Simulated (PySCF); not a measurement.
Atomic calculation, with input and output: Pt³⁺

System: Pt³⁺, configuration 1s2 2s2 2p6 3s2 3p6 3d10 4s2 4p6 4d10 4f14 5s2 5p6 5d7, multiplicity 4.
Method: unrestricted TPSS, jorge-DZP-DKH, spin-free X2C-1e, Gaussian nucleus (PySCF).

**Input file**
```python
from pyscf import gto, scf, dft, mp, cc
import basis_set_exchange as bse
mol = gto.M(atom="Pt 0 0 0", charge=3, spin=3, symmetry="D2h",
            basis=gto.basis.parse(bse.get_basis("jorge-DZP-DKH", elements=["Pt"], fmt="nwchem", header=False)),
            nucmod="G")
mf = dft.UKS(mol, xc="TPSS").sfx2c1e()
mf.irrep_nelec = {'Ag': (11, 10), 'B1g': (3, 3), 'B2g': (3, 2), 'B3g': (3, 2), 'Au': (1, 1), 'B1u': (6, 6), 'B2u': (6, 6), 'B3u': (6, 6)}
mf.kernel()
```

The script is an equivalent of what the driver set up; the driver started from orbitals of its own, so the log can be shorter than this script's would be, and it computed the properties (radii, ⟨L²⟩, response) afterwards. It held the occupations shell by shell, which the script's counts by irreducible representation don't always enforce.

Launched within a batch (the task file carries these settings):
```bash
OMP_NUM_THREADS=1 python <driver script> TASK.json OUT
```

**The program's output (extracts)**
```
damping factor = 0
level_shift factor = 0
DIIS = <class 'pyscf.scf.diis.CDIIS'>
diis_start_cycle = 1
diis_space = 10
diis_damp = 0
SCF conv_tol = 1e-09
SCF conv_tol_grad = None
number electrons alpha = 39  beta = 36
XC functionals = TPSS
    J. Tao, J. P. Perdew, V. N. Staroverov, and G. E. Scuseria.,  Phys. Rev. Lett. 91, 146401 (2003)
    J. P. Perdew, J. Tao, V. N. Staroverov, and G. E. Scuseria.,  J. Chem. Phys. 120, 6898 (2004)
    J. Tao, J. P. Perdew, V. N. Staroverov, and G. E. Scuseria.,  Phys. Rev. Lett. 91, 146401 (2003)
    J. P. Perdew, J. Tao, V. N. Staroverov, and G. E. Scuseria.,  J. Chem. Phys. 120, 6898 (2004)
cycle= 1 E= -18383.9859005827  delta_E= -0.0159  |g|= 0.0619  |ddm|= 0.226
cycle= 2 E= -18383.98617657  delta_E= -0.000276  |g|= 0.0299  |ddm|= 0.0512
cycle= 3 E= -18383.9863071928  delta_E= -0.000131  |g|= 0.00258  |ddm|= 0.022
cycle= 4 E= -18383.9863087951  delta_E= -1.6e-06  |g|= 1.91e-05  |ddm|= 0.00225
cycle= 5 E= -18383.9863087952  delta_E= -1.56e-10  |g|= 8.52e-07  |ddm|= 1.96e-05
converged SCF energy = -18383.9863087952  <S^2> = 3.7507823  2S+1 = 4.0003911
```

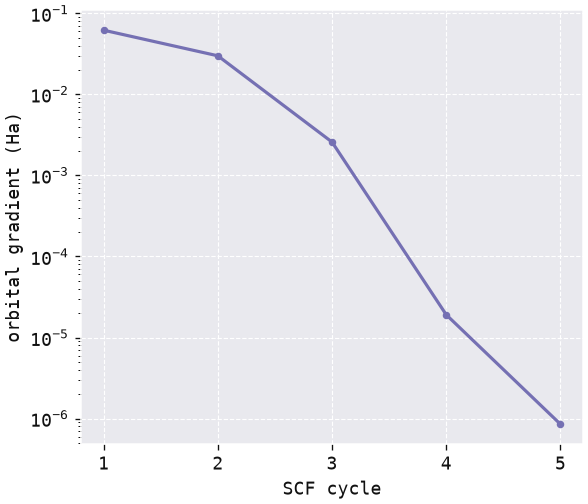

**Figure 1.** Convergence: orbital gradient against the SCF cycle. The residual falls at every step. It goes from 0.062 to 8.5×10⁻⁷ in 5 steps.

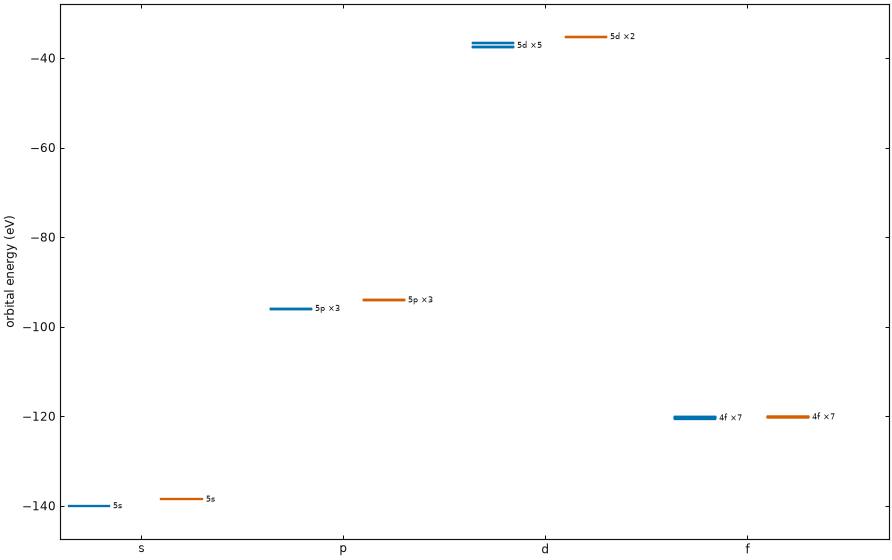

**Figure 2.** Orbital energies of the mean field, from the top down to −140.1 eV, by angular momentum, α spin at the left of each column and β at the right; ×n counts the orbitals under one label. The highest filled orbital is 5d β at −35.2 eV, the lowest empty one d β at −33.9 eV.

**Key numbers**

```tsv
quantity	value
outcome	converged
total energy	−18383.9863 hartree
⟨S²⟩	3.751
⟨L²⟩	12.00
SCF iterations	5
hardware	1 thread of Arm Neoverse N1, 77 GiB of memory available, shared host
wall time	6 s
```
